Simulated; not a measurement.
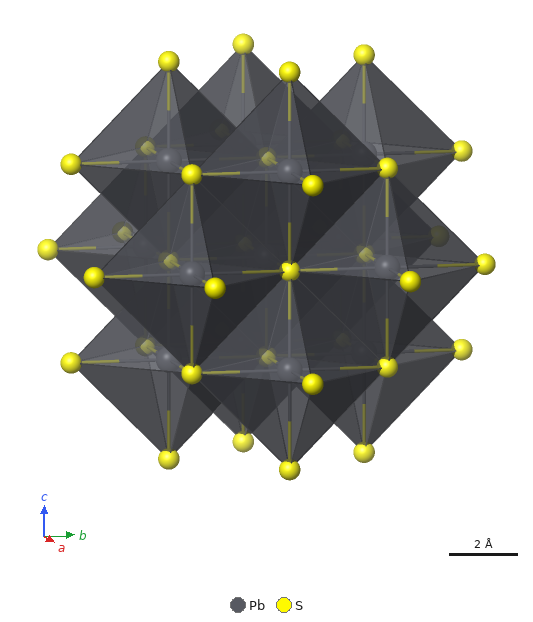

Figure 1. The structure as given in the input (polyhedral view of the cell 4 times as large as that of the calculation, set on its symmetry axes, seen slightly off an axis; polyhedra are completed across the faces of the cell). An atom can appear more than once, as a periodic image.

# Single-point calculation, with input and output: PbS

PbS (2 atoms in the cell), computed with DFT PBE, scalar-relativistic, plane waves, PAW, no spin polarisation.

## The input
```yaml
crystal:
  lattice:
    - [0.0, 2.9748517449, 2.9748517449]
    - [2.9748517449, 0.0, 2.9748517449]
    - [2.9748517449, 2.9748517449, 0.0]
  atoms:
    - { symbol: Pb, position: [0.5, 0.5, 0.5] }
    - { symbol: S, position: [0.0, 0.0, 0.0] }
basis:
  ecutwfc: 420
  ecutrho_ratio: 4
kpoints:
  mp_grid: { grid: [10, 10, 10] }
hamiltonian:
  xc: pbe
scf:
  occupations: { method: gaussian, width: 0.05 }
output:
  forces: true
  stress: true
  eigenvalues: true
```

Machine: 2 threads of Arm Neoverse V1, 24 GiB of memory available, shared host.

Launched with:
```bash
dft run input.yaml --threads 2 --pin off --max-ram 2662MiB --backend cpu --events-out ev --progress --plain --runs-dir out
```

## What the program printed
```
Engine: dft, aarch64-unknown-linux-gnu
Pseudopotentials: kind: paw
Pseudopotential: Pb, paw, valence charge 14, recommended cutoff 420 eV (normal), Pb.paw
Pseudopotential: S, paw, valence charge 6, recommended cutoff 420 eV (normal), S.paw
Functional definition: PBE
  parameter kappa = 0.804
  parameter beta = 0.06672455060314922
  exchange = pbe_x(kappa = kappa, mu = beta*pi^2/3)
  correlation = pbe_c(beta = beta)
Crystal: 2 atoms, lattice volume = 52.653 Å³
Basis set: ecut = 420 eV, 965 PW (Γ), exchange–correlation on 60×60×60 points (8 copies of the dense FFT grid, shifted against one another)
Bands: 14, of which v1, the nominal top of the filled ones, is band 10 counted from 1 (9 counted from 0)
Symmetry: 48 space group operations
Space group: Fm-3m (ITA 225), of the structure as read, at distance tolerance 3.7e-5 Å
k-points: 47 of 1000
Non-local potential: Pb, projectors of the file, l = 0: 2, l = 1: 2, l = 2: 2, l = 3: 2
Non-local potential: S, projectors of the file, l = 0: 2, l = 1: 2, l = 2: 2
PAW form: soft (Blöchl's): semilocal exchange-correlation on the pseudo side does not see the compensation charge
PAW one-centre angular grid: Pb, 590 points (default); XC on 64 Gauss nodes
PAW one-centre angular grid: S, 110 points (default); XC on 64 Gauss nodes
Initial density: superposition of atomic densities (neutral atoms: chi_scale 0, normalization atom), corrected by the library's trained network
Initial wavefunctions: pseudopotential atomic-orbital guess
Functional: x = pbe(κ = 0.804, μ = 0.2195149727645171), c = pbe(β = 0.06672455060314922)
SCF iter   1: F=—  HF=-12809.564340 eV  |F-HF|=—  |Δ(HF+E_count)|=         —  Δρ=9.94e-4  dr2=8.42e-4  ethr=1.77e-3  ⟨swp⟩=6.2  Hψ=3923  notcnv=0
preconditioner: auto → none  [insulator: Δε(μ)=0.398 eV  Ē_g=15.430 eV  σ=0.050 eV  W_gap=1.00  n_scr=14 (ndim 8)  ℏωp=22.9 eV  f_vac=0.000  D(μ)=0.00/eV (n_scr^D=0)  ε∞_Penn≈3.2]
SCF iter   2: F=—  HF=-12809.563064 eV  |F-HF|=—  |Δ(HF+E_count)|=   1.28e-3  Δρ=5.00e-4  dr2=1.45e-4  ethr=4.21e-6  ⟨swp⟩=2.3  Hψ=1496  notcnv=0
SCF iter   3: F=—  HF=-12809.563063 eV  |F-HF|=—  |Δ(HF+E_count)|=   1.16e-6  Δρ=1.73e-4  dr2=1.66e-5  ethr=7.24e-7  ⟨swp⟩=2.0  Hψ=1044  notcnv=0
SCF iter   4: F=—  HF=-12809.563069 eV  |F-HF|=—  |Δ(HF+E_count)|=   6.11e-6  Δρ=4.77e-5  dr2=1.14e-6  ethr=8.32e-8  ⟨swp⟩=2.0  Hψ=839  notcnv=0
iter 5 did not close the SCF: its close was put off for the readings that it lacked (scf_convergence_deferred on its scf_iter line)
SCF iter   5: F=-12809.563069 eV  HF=-12809.563069 eV  |F-HF|=1.58e-9  |Δ(HF+E_count)|=   1.15e-7  Δρ=5.18e-6  dr2=1.14e-8  ethr=5.72e-9  ⟨swp⟩=2.0  Hψ=1123  notcnv=0
SCF iter   6: F=-12809.563069 eV  HF=-12809.563069 eV  |F-HF|=1.00e-10  |Δ(HF+E_count)|=   4.28e-9  Δρ=5.93e-7  dr2=1.66e-10  ethr=5.70e-11  ⟨swp⟩=2.6  Hψ=2673  notcnv=0
SCF 1 converged in 6 iterations: F = -12809.563069 eV  dr2 = 1.66e-10
  greatest PAW one-centre occupation: 0.982 electrons in one spin orbital (limit 2), on the Pb atom at site 0 (counted from 0), in its partial waves of l = 2
SCF converged after 6 iterations
Free energy (F): -12809.563069 eV
Harris-Foulkes:  -12809.563069 eV  (|F-HF|=1.00e-10)
Internal energy: -12809.563069 eV  (E = F + TS)
E sigma→0 (E₀):  -12809.563069 eV
Fermi energy:    8.497165 eV
--- Per-component energies (eV) ---
  E_band       = -57.496746
  E_kinetic    = 393.462605
  E_local      = -1228.216395  (includes V_loc(G=0)·N_el)
  E_nonlocal   = 378.519805
  E_hartree    = 477.248569
  E_xc         = -318.504739
  E_vxc        = -220.448897  (∫ρ·V_xc dr)
  E_paw        = -11003.346767  (= ΣΔE_a)
  E_vpaw       = -335.311512  (= ΣTr[D̂ρ^β])
  E_aug_tail   = 0.000047  (compensation charges beyond the density's cutoff)
  E_ewald      = -1508.726194
  E_smearing   = -0.000000  (= −TS)
  E_closure    = -0.000000  (closes the sum)
  Σ components = -12809.563069   (vs F -12809.563069, Δ=0.00e0)
--- Forces (eV/Å), atoms counted from 1 ---
  atom   1  Pb     0.00000000    -0.00000000     0.00000000
  atom   2  S     -0.00000000     0.00000000     0.00000000
  max |Σ_I F_I| component: 4.64e-29 eV/Å
--- Stress (GPa, compression-positive) ---
        1.674748       0.000000       0.000000
       -0.000000       1.674748      -0.000000
        0.000000      -0.000000       1.674748
  P = ⅓ Tr σ = 1.6747 GPa (16.747 kbar)
--- Band table (eV; the first three rows and the last of 47) ---
  k-point 0: bands = ["-8.5102", "-8.5102", "-8.5102", "-8.4940", "-8.4940", "-5.2089", "2.2627", "6.1768", "6.1768", "6.1768", "13.4936", "13.4936", "13.4936", "15.0294"]
  k-point 1: bands = ["-8.5097", "-8.5079", "-8.5079", "-8.4950", "-8.4950", "-5.1245", "1.9709", "6.2032", "6.2032", "6.3972", "12.6214", "12.9539", "12.9539", "15.0100"]
  k-point 2: bands = ["-8.5094", "-8.5094", "-8.5087", "-8.4899", "-8.4899", "-4.8826", "1.2789", "6.2801", "6.2801", "6.8851", "11.2789", "11.9899", "11.9899", "15.0241"]
  k-point 46: bands = ["-8.6038", "-8.5070", "-8.4896", "-8.4813", "-8.4514", "-3.5398", "0.4602", "3.6963", "4.2198", "6.9714", "10.8994", "12.7194", "13.2219", "15.6305"]
```

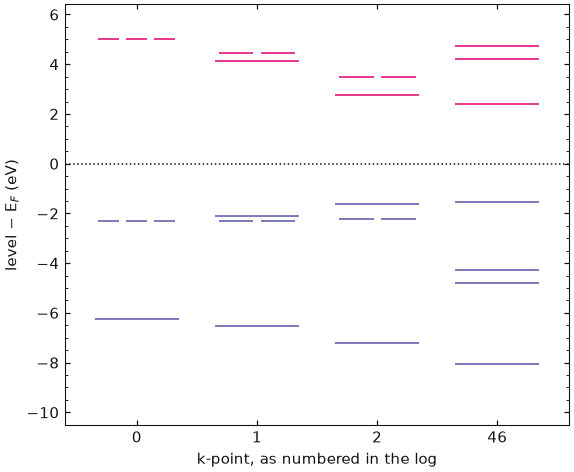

Figure 2. Kohn–Sham levels near the Fermi level (dotted) at the few k-points that the log prints; levels within 0.02 eV of each other stand side by side. Among these points the highest filled and lowest empty levels are 3.93 eV apart; the gap on the full mesh, 0.39 eV, has an edge at a point that isn't printed.

## Key numbers

```csv
quantity,value
outcome,converged
space group (tolerance 0.01 Å),Fm-3m (225)
electrons treated,20
free energy,−12809.5631 eV
Fermi energy,8.497 eV
gap on the k-point mesh,0.39 eV
pressure,1.67 GPa
largest force (length of the vector),under 0.001 eV/Å
wall time,1.2 s (CPU time 2.1 s)
peak memory,0.33 GiB
```

Spin–orbit coupling is left out, which matters for Pb.
